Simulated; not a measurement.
CH4F2OSi: molecular dynamics (part 1 of 2)

CH4F2OSi, computed with RKS PBE0/6-31G.

One setting was made poor on purpose. It belongs to a series of runs on one base structure; here: dynamics from the last frame of an earlier run. Figures and captions count atoms from 1; the log counts them from 0 in places.

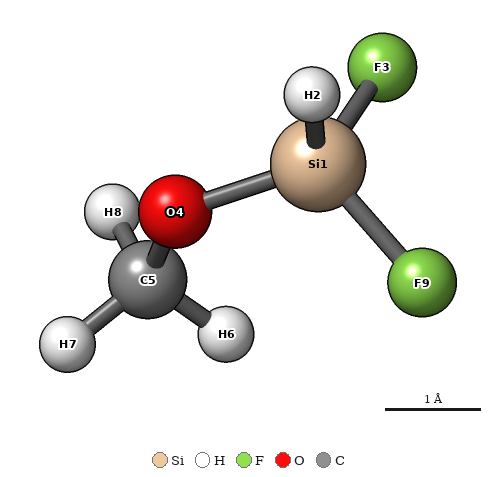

Fig. 1: The input geometry (ball-and-stick view, seen at a tilt; atoms are numbered from 1 in the order of the input).

**Input**
```yaml
crystal:
  periodic: [false, false, false]
  atoms:
    - { symbol: Si, position_ang: [0.053062, -0.301228, -0.084365] }
    - { symbol: H, position_ang: [1.177239, -0.380592, 0.900083] }
    - { symbol: F, position_ang: [0.647105, -0.545563, -1.682233] }
    - { symbol: O, position_ang: [-0.73564, 1.181147, -0.068208] }
    - { symbol: C, position_ang: [-1.845279, 1.585101, -0.884231] }
    - { symbol: H, position_ang: [-2.451205, 0.777355, -1.279072] }
    - { symbol: H, position_ang: [-2.503537, 2.259547, -0.322756] }
    - { symbol: H, position_ang: [-1.470326, 2.212878, -1.71567] }
    - { symbol: F, position_ang: [-0.948302, -1.603226, 0.226644] }
basis:
  gaussian: { orbitals: "6-31G" }
hamiltonian:
  xc: pbe0
md:
  timestep: 3.0
  n_steps: 40
  ensemble: nvt_langevin
  temperature: 700.0
  initial_velocities: maxwell_boltzmann
  seed: 420207
  friction: 0.05
```

Launch command:
```bash
dft run input.yaml --threads 1 --pin off --max-ram 2048MiB --backend cpu --events-out ev --progress --plain --runs-dir out
```

**Output**
```
Engine: dft, x86_64-unknown-linux-gnu
Functional definition: PBE0
  parameter a = 0.25
  parameter kappa = 0.804
  parameter beta = 0.06672455060314922
  exchange = (1 - a)*pbe_x(kappa = kappa, mu = beta*pi^2/3) + a*exact_x
  correlation = pbe_c(beta = beta)
702 factors; integrals over basis functions are off by at most 1.5e-4 eV
mean field evaluation 1: about -16442.6268 eV, gradient 5.5e1 eV
mean field evaluation 2: about -16436.3860 eV, gradient 8.2e1 eV
mean field evaluation 4: about -16448.0296 eV, gradient 3.0e0 eV
mean field evaluation 8: about -16448.0401 eV, gradient 3.3e-2 eV
mean field -16448.04014557 eV, -604.4543264677 hartree, gradient 5.6e-5 eV, S^2 0.000000; 0 other end points of the search recorded, 0 dependent functions left out
the calculation of the forces begins
reference -16448.04017049 eV, -604.4543273833 hartree; 25, 25 occupied and 32, 32 virtual orbitals, 702 factors
md step     0: t =     0.00 fs  T =   622.2 K  F+E_penalty+E_count = -16448.04014557 eV  E_kin = 0.723856 eV  (23 SCF iters)
these checks for a lower state are left out or cut short: starts, cluster_reference, orbital_swaps, neighbouring_geometries, increment
702 factors; integrals over basis functions are off by at most 1.8e-4 eV
mean field evaluation 16: about -16447.6855 eV, gradient 8.7e-2 eV
mean field -16447.68160751 eV, -604.4411504369 hartree, gradient 1.5e-5 eV, S^2 0.000000; 0 other end points of the search recorded, 0 dependent functions left out
[... from here on the field's lines of each further geometry are left out, up to the last ...]
md step     1: t =     3.00 fs  T =   379.7 K  F+E_penalty+E_count = -16447.68160751 eV  E_kin = 0.441730 eV  (27 SCF iters)
md step     2: t =     6.00 fs  T =   381.4 K  F+E_penalty+E_count = -16447.40207622 eV  E_kin = 0.443714 eV  (27 SCF iters)
md step     3: t =     9.00 fs  T =   579.7 K  F+E_penalty+E_count = -16447.75915785 eV  E_kin = 0.674413 eV  (27 SCF iters)
md step     4: t =    12.00 fs  T =  1696.9 K  F+E_penalty+E_count = -16446.28235050 eV  E_kin = 1.974044 eV  (28 SCF iters)
md step     5: t =    15.00 fs  T =  4687.3 K  F+E_penalty+E_count = -16443.56775391 eV  E_kin = 5.452873 eV  (33 SCF iters)
md step     6: t =    18.00 fs  T =  2257.3 K  F+E_penalty+E_count = -16441.47275561 eV  E_kin = 2.626061 eV  (35 SCF iters)
md step     7: t =    21.00 fs  T =  1667.2 K  F+E_penalty+E_count = -16441.13341649 eV  E_kin = 1.939508 eV  (31 SCF iters)
md step     8: t =    24.00 fs  T =  1737.3 K  F+E_penalty+E_count = -16439.54843403 eV  E_kin = 2.021048 eV  (38 SCF iters)
md step     9: t =    27.00 fs  T =  2589.2 K  F+E_penalty+E_count = -16437.18719000 eV  E_kin = 3.012145 eV  (40 SCF iters)
md step    10: t =    30.00 fs  T =  1492.0 K  F+E_penalty+E_count = -16436.18906125 eV  E_kin = 1.735719 eV  (42 SCF iters)
md step    11: t =    33.00 fs  T =  1275.0 K  F+E_penalty+E_count = -16436.37810545 eV  E_kin = 1.483313 eV  (44 SCF iters)
md step    12: t =    36.00 fs  T =  1064.7 K  F+E_penalty+E_count = -16436.45478874 eV  E_kin = 1.238589 eV  (35 SCF iters)
md step    13: t =    39.00 fs  T =  1302.7 K  F+E_penalty+E_count = -16437.04755814 eV  E_kin = 1.515458 eV  (26 SCF iters)
md step    14: t =    42.00 fs  T =  2733.1 K  F+E_penalty+E_count = -16438.90437025 eV  E_kin = 3.179478 eV  (37 SCF iters)
md step    15: t =    45.00 fs  T = 34202.2 K  F+E_penalty+E_count = -16429.53118079 eV  E_kin = 39.788780 eV  (38 SCF iters)
md step    16: t =    48.00 fs  T = 128610.6 K  F+E_penalty+E_count = -16434.24446455 eV  E_kin = 149.617889 eV  (89 SCF iters)
md step    17: t =    51.00 fs  T = 94737.2 K  F+E_penalty+E_count = -16433.53541306 eV  E_kin = 110.211622 eV  (42 SCF iters)
md step    18: t =    54.00 fs  T = 70486.8 K  F+E_penalty+E_count = -16432.86819407 eV  E_kin = 82.000063 eV  (43 SCF iters)
md step    19: t =    57.00 fs  T = 52486.8 K  F+E_penalty+E_count = -16431.87581464 eV  E_kin = 61.060009 eV  (43 SCF iters)
md step    20: t =    60.00 fs  T = 38048.3 K  F+E_penalty+E_count = -16431.03957731 eV  E_kin = 44.263153 eV  (38 SCF iters)
md step    21: t =    63.00 fs  T = 28820.7 K  F+E_penalty+E_count = -16431.25252420 eV  E_kin = 33.528329 eV  (38 SCF iters)
md step    22: t =    66.00 fs  T = 21240.9 K  F+E_penalty+E_count = -16431.48510239 eV  E_kin = 24.710359 eV  (37 SCF iters)
md step    23: t =    69.00 fs  T = 16443.7 K  F+E_penalty+E_count = -16431.94143801 eV  E_kin = 19.129622 eV  (38 SCF iters)
md step    24: t =    72.00 fs  T = 12486.4 K  F+E_penalty+E_count = -16431.98731391 eV  E_kin = 14.525934 eV  (38 SCF iters)
md step    25: t =    75.00 fs  T =  8700.4 K  F+E_penalty+E_count = -16432.18385804 eV  E_kin = 10.121537 eV  (39 SCF iters)
md step    26: t =    78.00 fs  T =  6270.4 K  F+E_penalty+E_count = -16432.80682047 eV  E_kin = 7.294619 eV  (80 SCF iters)
md step    27: t =    81.00 fs  T =  5416.0 K  F+E_penalty+E_count = -16433.00164689 eV  E_kin = 6.300639 eV  (36 SCF iters)
md step    28: t =    84.00 fs  T =  4597.7 K  F+E_penalty+E_count = -16433.21809622 eV  E_kin = 5.348714 eV  (36 SCF iters)
md step    29: t =    87.00 fs  T =  4190.4 K  F+E_penalty+E_count = -16433.67390857 eV  E_kin = 4.874866 eV  (37 SCF iters)
md step    30: t =    90.00 fs  T =  3553.9 K  F+E_penalty+E_count = -16434.58546728 eV  E_kin = 4.134416 eV  (45 SCF iters)
md step    31: t =    93.00 fs  T =  3529.1 K  F+E_penalty+E_count = -16433.59665469 eV  E_kin = 4.105494 eV  (49 SCF iters)
md step    32: t =    96.00 fs  T =  3451.9 K  F+E_penalty+E_count = -16432.48155311 eV  E_kin = 4.015715 eV  (72 SCF iters)
md step    33: t =    99.00 fs  T =  2464.5 K  F+E_penalty+E_count = -16432.57109066 eV  E_kin = 2.867021 eV  (63 SCF iters)
md step    34: t =   102.00 fs  T =  2581.2 K  F+E_penalty+E_count = -16432.93831856 eV  E_kin = 3.002790 eV  (44 SCF iters)
md step    35: t =   105.00 fs  T =  2741.1 K  F+E_penalty+E_count = -16434.05187599 eV  E_kin = 3.188847 eV  (37 SCF iters)
md step    36: t =   108.00 fs  T =  5175.1 K  F+E_penalty+E_count = -16430.97775323 eV  E_kin = 6.020421 eV  (41 SCF iters)
md step    37: t =   111.00 fs  T = 18794.8 K  F+E_penalty+E_count = -16430.46144749 eV  E_kin = 21.864752 eV  (67 SCF iters)
md step    38: t =   114.00 fs  T = 14806.0 K  F+E_penalty+E_count = -16433.64679638 eV  E_kin = 17.224449 eV  (45 SCF iters)
md step    39: t =   117.00 fs  T =  9695.8 K  F+E_penalty+E_count = -16431.27345645 eV  E_kin = 11.279552 eV  (41 SCF iters)
the calculation of the forces begins
reference -16429.77638623 eV, -603.7831456914 hartree; 25, 25 occupied and 32, 32 virtual orbitals, 703 factors
703 factors; integrals over basis functions are off by at most 1.4e-4 eV
mean field -16429.77634098 eV, -603.7831440288 hartree, gradient 1.2e-5 eV, S^2 0.000000; 1 other end points of the search recorded, 0 dependent functions left out
the calculation of the forces begins
reference -16429.77638623 eV, -603.7831456914 hartree; 25, 25 occupied and 32, 32 virtual orbitals, 703 factors
md step    40: t =   120.00 fs  T =  5432.2 K  F+E_penalty+E_count = -16429.77634098 eV  E_kin = 6.319477 eV  (52 SCF iters)
```

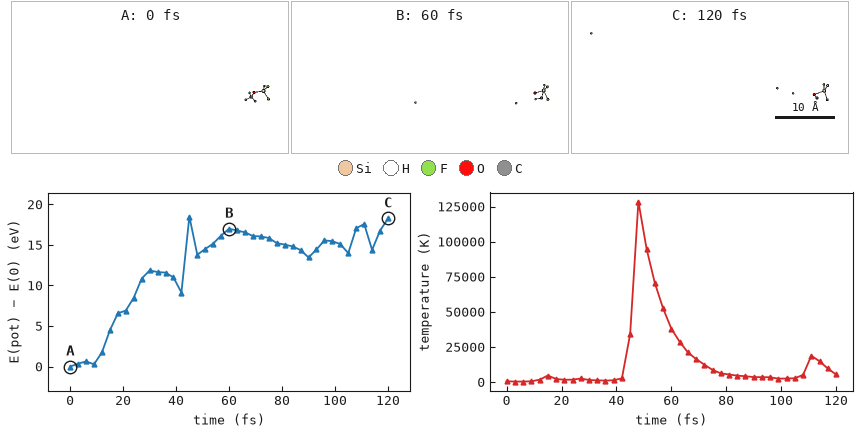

Fig. 2: Frames of the molecular dynamics (ball-and-stick, seen at a tilt) above the curves, on which the letters mark them. The trajectory kept here has 41 frames over 120 fs. The temperature starts at 622 K, ranges from 380 to 128611 K and averages 10402 K over the second half. The potential energy ends 18.264 eV above its first value. After an unweighted best fit of the last frame on the first, the root-mean-square displacement is 11.81 Å, and H8 has moved furthest (32.84 Å).

```
Total energy: -16429.77638623 eV, -603.7831456914 hartree
Atom 0 at     0.218087    -0.624845    -0.080018 Å, force    -0.254523     0.470986     2.155121 eV/Å
Atom 1 at     1.068929     0.145953     0.936751 Å, force    -0.806757    -0.698788    -0.206115 eV/Å
Atom 2 at     1.222844    -0.530180    -1.356101 Å, force     0.981934    -0.287260    -1.491067 eV/Å
Atom 3 at    -1.383260     0.270525    -0.254683 Å, force    -0.571879    -0.792332    -2.561976 eV/Å
Atom 4 at    -1.571942    -0.480253    -1.364308 Å, force    -0.306102     1.781892     1.850969 eV/Å
Atom 5 at    -4.554207     5.862989    -0.335692 Å, force     0.419564    -1.105557    -0.242305 eV/Å
Atom 6 at    -3.544942     3.199551    -0.919485 Å, force    -0.415756     1.090009     0.230375 eV/Å
Atom 7 at   -17.610377    36.367610    -1.916469 Å, force     0.000476    -0.001058     0.000030 eV/Å
Atom 8 at    -0.621898    -1.979119     0.467250 Å, force     0.953044    -0.457891     0.264968 eV/Å
Dipole moment:     1.651664    -2.583815     0.393426 e Å
```

**Trajectory as extended XYZ (Å, eV, eV/Å), 41 frames, from step=0 to step=40**
```
9
Properties=species:S:1:pos:R:3:forces:R:3 step=0 time_fs=0.0 energy=-16448.04015 temperature=622.2
Si    0.0531   -0.3012   -0.0844    1.1006  -0.1710  -0.8670
H     1.1772   -0.3806    0.9001   -0.2735   0.2782  -0.2119
F     0.6471   -0.5456   -1.6822   -0.4613   0.0421   1.0635
O    -0.7356    1.1811   -0.0682   -0.1723  -0.3644   0.2911
C    -1.8453    1.5851   -0.8842   -0.1729   1.5103  -0.6148
H    -2.4512    0.7774   -1.2791    0.0327  -0.4383  -0.0325
H    -2.5035    2.2595   -0.3228    0.2045  -0.3238   0.3529
H    -1.4703    2.2129   -1.7157    0.0095  -0.5106   0.1432
F    -0.9483   -1.6032    0.2266   -0.2673  -0.0223  -0.1245
9
Properties=species:S:1:pos:R:3:forces:R:3 step=1 time_fs=3.0 energy=-16447.68161 temperature=379.7
Si    0.0403   -0.3016   -0.0986    0.3753  -0.1328  -0.6674
H     1.1264   -0.3041    0.8544    0.4951   0.0839   0.4852
F     0.6538   -0.5367   -1.6617   -0.3506  -0.1260   0.4186
O    -0.7249    1.1898   -0.0640   -0.4446  -0.0907   0.1236
C    -1.8483    1.5864   -0.8827    2.5860  -0.8896  -4.0941
H    -2.4320    0.7072   -1.2223    0.5088   0.1978  -0.3427
H    -2.5183    2.1026   -0.3226   -1.6728   2.3028   1.8758
H    -1.4114    2.2167   -1.8371   -1.3889  -1.5649   2.4534
F    -0.9495   -1.6157    0.2452   -0.1084   0.2195  -0.2524
9
Properties=species:S:1:pos:R:3:forces:R:3 step=2 time_fs=6.0 energy=-16447.40208 temperature=381.4
Si    0.0290   -0.2981   -0.1070    0.7809  -0.6261   0.7850
H     1.0995   -0.2266    0.8996    0.1600  -0.1215   0.0554
F     0.6554   -0.5177   -1.6421   -0.1606  -0.2832  -0.1943
O    -0.7158    1.1862   -0.0463   -1.0392   0.6803  -0.5027
C    -1.8345    1.5737   -0.9146   -3.1050  -0.3893   5.1471
H    -2.3526    0.6865   -1.2274   -0.4492  -0.6420  -0.3935
H    -2.7040    2.1384   -0.1571    2.8904  -1.1264  -2.5600
H    -1.4933    2.0742   -1.7389    0.7874   1.9912  -1.9002
F    -0.9519   -1.6303    0.2604    0.1352   0.5169  -0.4368
9
Properties=species:S:1:pos:R:3:forces:R:3 step=3 time_fs=9.0 energy=-16447.75916 temperature=579.7
Si    0.0219   -0.2920   -0.1147    1.5755  -0.9524   2.5275
H     1.1225   -0.1201    0.9646   -0.7308  -0.4871  -0.8910
F     0.6550   -0.4969   -1.6279    0.0517  -0.4351  -0.7387
O    -0.7137    1.1805   -0.0318   -1.5331   1.2880  -0.6652
C    -1.8439    1.5619   -0.9073   -0.6544  -0.9228   0.1752
H    -2.2856    0.6069   -1.2959   -0.0793   0.7639   0.1663
H    -2.6301    2.0537   -0.2495    1.2175  -0.1958  -1.1190
H    -1.4829    2.1180   -1.8092   -0.3188   0.0498   1.1218
F    -0.9574   -1.6450    0.2680    0.4717   0.8914  -0.5767
9
Properties=species:S:1:pos:R:3:forces:R:3 step=4 time_fs=12.0 energy=-16446.28235 temperature=1696.9
Si    0.0198   -0.2862   -0.1093    1.0243  -1.1177   2.3869
H     1.0908   -0.0385    0.9390   -0.3280  -0.6656  -0.4989
F     0.6515   -0.4902   -1.6185    0.1047  -0.4955  -0.8679
O    -0.7211    1.1790   -0.0248   -1.9175   1.5525  -0.4205
C    -1.8639    1.5452   -0.9005   12.9364  -8.2545  -9.5893
H    -2.1879    0.5790   -1.3402   -0.5357   0.7233  -0.0044
H    -2.4920    1.9402   -0.4651  -11.6715   7.5253   8.5845
H    -1.4718    2.1613   -1.7607   -0.3718  -0.4539   1.0281
F    -0.9665   -1.6551    0.2725    0.7590   1.1861  -0.6183
9
Properties=species:S:1:pos:R:3:forces:R:3 step=5 time_fs=15.0 energy=-16443.56775 temperature=4687.3
Si    0.0153   -0.2828   -0.0929   -0.3503  -2.1987   0.6552
H     1.0094   -0.0141    0.8584    1.4251  -0.3434   1.2552
F     0.6519   -0.4994   -1.6104   -0.1155  -0.3489  -0.4981
O    -0.7380    1.1856   -0.0261   -2.1197   1.4075  -0.9426
C    -1.7997    1.4693   -0.9624   -1.3873   0.0761   5.7785
H    -2.1393    0.5751   -1.3378   -1.8459  -1.7945  -1.0615
H    -3.3518    2.4180    0.0392    2.5876  -1.7036  -1.7645
H    -1.4940    2.1561   -1.6074    0.8920   3.4634  -2.8018
F    -0.9750   -1.6612    0.2791    0.9140   1.4421  -0.6202
9
Properties=species:S:1:pos:R:3:forces:R:3 step=6 time_fs=18.0 energy=-16441.47276 temperature=2257.3
Si    0.0053   -0.2845   -0.0777    0.9669  -2.0487   1.1061
H     1.0852   -0.0331    0.8686    0.2741  -0.3998   0.4206
F     0.6505   -0.5093   -1.6040   -0.3627  -0.1754  -0.1113
O    -0.7699    1.2056   -0.0407   -0.9084   0.1134  -0.2918
C    -1.7505    1.3943   -0.9739   -1.2472   2.7297  -2.6828
H    -2.2297    0.3976   -1.4238    0.6661   2.6050   0.7902
H    -3.8704    2.6839    0.3509    1.2364  -0.8501  -0.8413
H    -1.4619    2.4331   -1.6905   -1.4640  -3.5135   2.1433
F    -0.9772   -1.6667    0.2811    0.8388   1.5395  -0.5330
9
Properties=species:S:1:pos:R:3:forces:R:3 step=7 time_fs=21.0 energy=-16441.13342 temperature=1667.2
Si   -0.0048   -0.2943   -0.0559    2.5205  -1.1989   1.3545
H     1.1997   -0.0882    0.8951   -1.1326  -0.3954  -0.4706
F     0.6460   -0.5097   -1.5996   -0.5916  -0.0514   0.2933
O    -0.8016    1.2297   -0.0693    1.3350  -1.5413   1.6594
C    -1.7145    1.3302   -0.9951   -2.5444   4.9547  -3.9041
H    -2.2460    0.4659   -1.4474    0.2646   0.6856   0.4680
H    -4.2061    2.8632    0.5590    0.7444  -0.5270  -0.5163
H    -1.5625    2.3966   -1.5909   -1.1088  -3.1732   1.4401
F    -0.9738   -1.6670    0.2724    0.5127   1.2469  -0.3242
9
Properties=species:S:1:pos:R:3:forces:R:3 step=8 time_fs=24.0 energy=-16439.54843 temperature=1737.3
Si   -0.0047   -0.3095   -0.0249    2.2674  -0.3177  -0.0573
H     1.1839   -0.1506    0.9018   -0.7974  -0.1901  -0.1164
F     0.6459   -0.5162   -1.5969   -0.7422   0.0527   0.9052
O    -0.8203    1.2386   -0.0952    2.1391  -2.6083   2.2207
C    -1.7034    1.2950   -1.0409    1.0953  -4.9753   5.3954
H    -2.2557    0.6181   -1.4248   -3.6036  -5.5954  -2.1161
H    -4.4411    3.0064    0.6952    0.5160  -0.3681  -0.3627
H    -1.7237    2.1046   -1.3706   -0.9531  13.3270  -5.8034
F    -0.9677   -1.6623    0.2560    0.0786   0.6751  -0.0655
9
Properties=species:S:1:pos:R:3:forces:R:3 step=9 time_fs=27.0 energy=-16437.18719 temperature=2589.2
Si    0.0103   -0.3260    0.0059    0.4658  -0.4488  -2.5751
H     1.0697   -0.2101    0.9032    1.2735   0.1684   1.5035
F     0.6377   -0.5303   -1.5952   -0.7139   0.1415   1.4721
O    -0.8293    1.2274   -0.1031    1.6368  -2.0346   2.1439
C    -1.6884    1.2280   -1.0483   -6.1537   3.8914  -5.9909
H    -2.5502    0.3477   -1.5445    2.8873   2.5522   2.1553
H    -4.6130    3.1333    0.7539    0.3803  -0.2726  -0.2625
H    -1.9412    2.8964   -1.6323    0.4320  -4.3160   1.4623
F    -0.9617   -1.6606    0.2413   -0.2081   0.3185   0.0913
9
Properties=species:S:1:pos:R:3:forces:R:3 step=10 time_fs=30.0 energy=-16436.18906 temperature=1492.0
Si    0.0380   -0.3382    0.0246    0.5645  -0.1468  -1.9780
H     1.0926   -0.2440    0.9985    0.4884   0.1294   0.6226
F     0.6237   -0.5442   -1.5928   -0.4835   0.1968   1.5878
O    -0.8409    1.2062   -0.0919   -0.4734  -1.8156  -0.0440
C    -1.7138    1.1997   -1.1031   -2.6735   2.2391  -2.9420
H    -2.5816    0.3120   -1.4224    2.2399   2.1966   1.6782
H    -4.7311    3.2228    0.7487    0.3547  -0.1763  -0.2808
H    -2.1119    3.2223   -1.7473    0.1702  -2.8182   1.1846
F    -0.9560   -1.6629    0.2208   -0.1873   0.1951   0.1717
9
Properties=species:S:1:pos:R:3:forces:R:3 step=11 time_fs=33.0 energy=-16436.37810 temperature=1275.0
Si    0.0711   -0.3446    0.0348    1.0025   0.4222  -0.1542
H     1.1855   -0.2541    1.1393   -1.1165  -0.0323  -1.1033
F     0.6100   -0.5497   -1.5811   -0.0878   0.1691   1.2162
O    -0.8659    1.1783   -0.0770   -0.6801  -1.4302  -1.5702
C    -1.7459    1.1906   -1.1764    2.0438   4.5170   0.5605
H    -2.4506    0.4097   -1.1673   -1.6508  -1.4508   0.1786
H    -4.7966    3.2577    0.6798    0.3927  -0.1156  -0.3291
H    -2.2406    3.3136   -1.7350    0.0894  -2.3051   0.9401
F    -0.9530   -1.6643    0.1863    0.0067   0.2258   0.2614
9
Properties=species:S:1:pos:R:3:forces:R:3 step=12 time_fs=36.0 energy=-16436.45479 temperature=1064.7
Si    0.1015   -0.3548    0.0397   -0.1237   1.0319   0.6612
H     1.1886   -0.2664    1.2120   -1.2599  -0.0610  -1.4692
F     0.6016   -0.5439   -1.5543    0.4550   0.0458   0.3729
O    -0.8958    1.1505   -0.0766    0.5210  -0.8984  -1.6746
C    -1.7579    1.2137   -1.2328   -0.6342   0.6867   2.6025
H    -2.5130    0.3541   -0.9246    0.2628   1.3800  -1.2913
H    -4.8207    3.2634    0.5545    0.4943  -0.1109  -0.3959
H    -2.3186    3.2665   -1.6303    0.1175  -2.2516   0.8167
F    -0.9575   -1.6566    0.1553    0.1672   0.1775   0.3777
9
Properties=species:S:1:pos:R:3:forces:R:3 step=13 time_fs=39.0 energy=-16437.04756 temperature=1302.7
Si    0.1225   -0.3654    0.0412   -2.3126   1.2640   0.1245
H     1.0897   -0.3047    1.1653   -0.0072   0.0675  -0.2328
F     0.6001   -0.5315   -1.5249    0.9964  -0.1166  -0.6777
O    -0.9095    1.1222   -0.0863    1.1993  -0.5908  -1.5927
C    -1.7735    1.2308   -1.2594   -1.7282   0.7122   3.8565
H    -2.5750    0.4245   -0.8010    0.5125   1.6654  -2.2058
H    -4.7993    3.3070    0.4238    0.5669  -0.1781  -0.4045
H    -2.3554    3.0578   -1.4892    0.5149  -2.9164   0.6806
F    -0.9669   -1.6464    0.1267    0.2580   0.0928   0.4520
9
Properties=species:S:1:pos:R:3:forces:R:3 step=14 time_fs=42.0 energy=-16438.90437 temperature=2733.1
Si    0.1286   -0.3736    0.0412   -5.1639   1.1707  -2.2168
H     0.9891   -0.3494    1.0730    2.3667   0.1941   2.5570
F     0.6012   -0.5218   -1.5055    1.3805  -0.2424  -1.4355
O    -0.8999    1.0959   -0.0995    1.1077  -0.4254  -1.6209
C    -1.7927    1.2385   -1.2644   -1.1141   4.2969   3.8345
H    -2.6004    0.6432   -0.8553   -1.1194  -0.9638  -1.3158
H    -4.7145    3.3474    0.3029    0.4830  -0.2627  -0.2902
H    -2.3082    2.5977   -1.3363    1.7801  -3.7385  -0.0169
F    -0.9799   -1.6383    0.1006    0.2794  -0.0288   0.5044
```

The PBE0/6-31G dynamics run behind this (9 atoms in its input) needed 87 s of wall time on one thread of Intel Xeon Platinum 8488C (Sapphire Rapids), with a peak memory of 0.14 GiB. The host was shared with other jobs. The program was a development build.
